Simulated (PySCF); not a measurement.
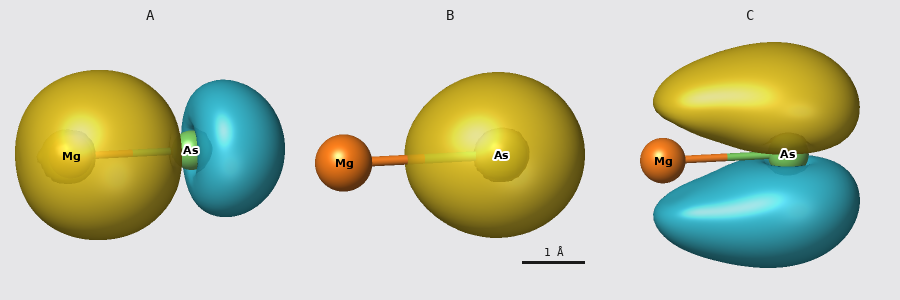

MgAs (quartet). Three frontier β-spin orbitals, each drawn at the value that holds 80 % of its norm (yellow and cyan are the two phases), in no order; of a degenerate pair one member is drawn.

All numbers below come from PBE0/def2-SVP, non-relativistic Hamiltonian with scalar-relativistic core potentials where named, at a bond length of 2.668 Å (PySCF 2.14.0).

Name the orbitals and rank them from lowest to highest energy.

Answer. Orbital B: σ, occupied in this spin, −13.61 eV; mainly on As (90 %).
Orbital A: σ, occupied in this spin, −6.30 eV; shared between the atoms (Mg 45 %, As 55 %).
Orbital C: π, empty in this spin, −2.71 eV; mainly on As (80 %).
